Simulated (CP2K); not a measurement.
**SnH4Se (SMILES [SeH][SnH3]): GFN1-xTB**

Aim: the vertical ionisation energy of SnH4Se at GFN1-xTB, from 2 runs. 

Program for the calculation: CP2K 2026.2.

2 further runs of the same task are left out: 1 that didn't finish, 1 set aside as unsound or not needed.

### Step 1. The system as given

SnH4Se has 6 atoms, charge 0, and is taken as a singlet. SMILES: `[SeH][SnH3]`. The shape is that of a PBE0-D4/def2-TZVP optimisation.

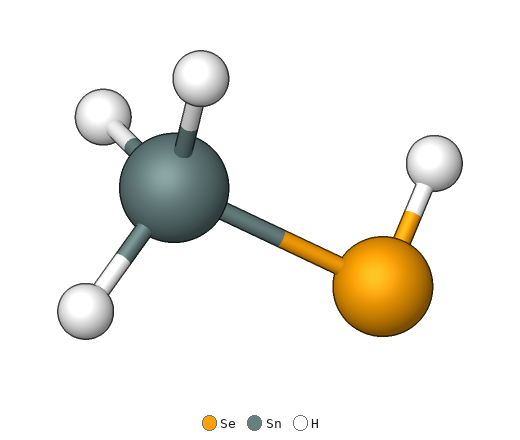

Viewed from a chosen angle; selenium orange, tin teal, hydrogen white.

### Step 2. A single-point energy at GFN1-xTB

Input file molecule.pdb:

```
HETATM    1 Se   MOL A   1       1.631   1.071   0.151  1.00  0.00          SE
HETATM    2 Sn   MOL A   1      -0.286  -0.568  -0.081  1.00  0.00          SN
HETATM    3 H    MOL A   1       0.717   2.213   0.277  1.00  0.00           H
HETATM    4 H    MOL A   1       0.456  -2.088  -0.261  1.00  0.00           H
HETATM    5 H    MOL A   1      -1.218  -0.172  -1.453  1.00  0.00           H
HETATM    6 H    MOL A   1      -1.257  -0.520   1.321  1.00  0.00           H
END
```

Input file mol.inp:

```
&GLOBAL
 PROJECT_NAME mol
 RUN_TYPE ENERGY
 PRINT_LEVEL MEDIUM
&END GLOBAL

&FORCE_EVAL
 METHOD QUICKSTEP
 &DFT
  CHARGE 0
  MULTIPLICITY 1
  # Quickstep
  &QS
   METHOD XTB
   EPS_DEFAULT 1.0E-10
   &XTB
    GFN_TYPE 1
    CHECK_ATOMIC_CHARGES F
   &END XTB
  &END QS
  # no periodic images
  &POISSON
   PERIODIC NONE
   POISSON_SOLVER ANALYTIC
  &END POISSON
  &SCF
   SCF_GUESS ATOMIC
   EPS_SCF 1.0E-06
   MAX_SCF 100
   &DIAGONALIZATION
    ALGORITHM STANDARD
   &END DIAGONALIZATION
   &MIXING
    METHOD DIRECT_P_MIXING
    ALPHA 0.4
   &END MIXING
  &END SCF
  &PRINT
   &MOMENTS
    PERIODIC F
    REFERENCE COM
    MAX_MOMENT 1
   &END MOMENTS
   &MO ON
    ENERGIES T
    OCCUPATION_NUMBERS T
    NDIGITS 6
    &EACH
     QS_SCF 0
    &END EACH
    ADD_LAST NUMERIC
   &END MO
   &HIRSHFELD OFF
   &END HIRSHFELD
  &END PRINT
 &END DFT
 &SUBSYS
  &CELL
   ABC [angstrom] 18.9 20.3 18.8
   PERIODIC NONE
  &END CELL
  &TOPOLOGY
   COORD_FILE_NAME molecule.pdb
   COORD_FILE_FORMAT PDB
   CONN_FILE_FORMAT OFF
   &CENTER_COORDINATES
   &END CENTER_COORDINATES
  &END TOPOLOGY
 &END SUBSYS
&END FORCE_EVAL
```

Started as:

```console
$ OMP_NUM_THREADS=1 cp2k.psmp -i mol.inp > mol.out 2>&1
```

The log of the run:

```text
CP2K| version string:                                       CP2K version 2026.2
[...]
 GLOBAL| Method name                                                        CP2K
[...]
 GLOBAL| Run type                                                         ENERGY
[...]
                             - Atoms:                                          6
[...]
                             - Spherical basis functions:                     26
[...]
 Number of electrons:                                                         14
[...]
     1 P_Mix/Diag. 0.40E+00    0.0     0.05180252        -8.0032042496 -8.00E+00
[...]
     9 DIIS/Diag.  0.73E-06    0.0     0.00000084        -8.0035024259 -1.17E-13
  *** SCF run converged in     9 steps ***
[...]
 TB_DIPOLE| Moment [Debye]         -0.14760088       0.19241361       0.01944649
 TB_DIPOLE| Derivative [a.u.]       0.00000000       0.00000000       0.00000000
[...]
 ENERGY| Total FORCE_EVAL ( QS ) energy [hartree]             -8.003502425921605
[...]
```

Run time: 0.97 s. Hardware: 1 thread of Intel Xeon 6975P-C (Granite Rapids), shared host; peak memory 0.19 GiB.

### Step 3. The doublet cation

molecule.pdb is that of step 2.

Input file job.inp:

```
&GLOBAL
 PROJECT_NAME job
 RUN_TYPE ENERGY
 PRINT_LEVEL MEDIUM
&END GLOBAL
&FORCE_EVAL
 METHOD Quickstep
 &DFT
  CHARGE 1
  MULTIPLICITY 2
  SPIN_POLARIZED T
  &QS
   METHOD XTB
   EPS_DEFAULT 1.0E-10
   &XTB
    GFN_TYPE 1
    CHECK_ATOMIC_CHARGES F
   &END XTB
  &END QS
  # no periodic images
  &POISSON
   PERIODIC NONE
   POISSON_SOLVER ANALYTIC
  &END POISSON
  &SCF
   SCF_GUESS ATOMIC
   EPS_SCF 1.0E-06
   MAX_SCF 100
   ADDED_MOS 2
   &DIAGONALIZATION
    ALGORITHM STANDARD
   &END DIAGONALIZATION
   &MIXING
    METHOD BROYDEN_MIXING
    ALPHA 0.2
    NBUFFER 8
   &END MIXING
  &END SCF
  &PRINT
   &MOMENTS
    PERIODIC F
    REFERENCE COM
    MAX_MOMENT 1
   &END MOMENTS
   &MO ON
    ENERGIES T
    OCCUPATION_NUMBERS T
    NDIGITS 6
    &EACH
     QS_SCF 0
    &END EACH
    ADD_LAST NUMERIC
   &END MO
   &HIRSHFELD OFF
   &END HIRSHFELD
  &END PRINT
 &END DFT
 &SUBSYS
  # box in angstrom
  &CELL
   ABC [angstrom] 18.9 20.3 18.8
   PERIODIC NONE
  &END CELL
  &TOPOLOGY
   COORD_FILE_NAME molecule.pdb
   COORD_FILE_FORMAT PDB
   CONN_FILE_FORMAT OFF
   &CENTER_COORDINATES
   &END CENTER_COORDINATES
  &END TOPOLOGY
 &END SUBSYS
&END FORCE_EVAL
```

Started as:

```console
$ OMP_NUM_THREADS=1 cp2k.psmp job.inp > job.out
```

The log of the run:

```text
CP2K| version string:                                       CP2K version 2026.2
[...]
 GLOBAL| Method name                                                        CP2K
[...]
 GLOBAL| Run type                                                         ENERGY
[...]
                             - Atoms:                                          6
[...]
                             - Spherical basis functions:                     26
[...]
 Number of electrons:                                                          7
[...]
     1 NoMix/Diag. 0.20E+00    0.0     0.99740378        -7.3786751653 -7.38E+00
[...]
    66 Broy./Diag. 0.20E+00    0.0     0.00000098        -7.4797180767 -1.10E-06
  *** SCF run converged in    66 steps ***
[...]
 TB_DIPOLE| Moment [Debye]         -1.09118476       0.95279135       0.10283411
 TB_DIPOLE| Derivative [a.u.]       0.00000000       0.00000000       0.00000000
[...]
 ENERGY| Total FORCE_EVAL ( QS ) energy [hartree]             -7.479718076695247
[...]
```

It took 1.1 s on 1 thread of Intel Xeon 6975P-C (Granite Rapids), shared host; peak memory 0.19 GiB.

### Step 4. Results

At GFN1-xTB:

| quantity | value |
| --- | --- |
| singlet SnH4Se: total energy | -8.00350 Eh |
| singlet SnH4Se: dipole moment (from atomic charges alone) | 0.24 D |
| singlet SnH4Se: HOMO energy | -10.38 eV |
| singlet SnH4Se: dispersion energy | -4.18 kJ/mol |
| doublet cation: total energy | -7.47972 Eh |
| doublet cation: HOMO energy (highest over α and β) | -17.95 eV |
| doublet cation: LUMO energy (lowest over α and β) | -17.95 eV |
| doublet cation: dispersion energy | -4.18 kJ/mol |
| vertical ionisation energy (to the doublet cation) | 14.253 eV |

The vertical ionisation energy comes to 14.25 eV (329 kcal/mol). No empirical shift is applied, and without it xTB methods put this difference several eV too high. The dipole (singlet SnH4Se) comes from point charges on the atoms alone, without atomic dipoles, so it is partial.
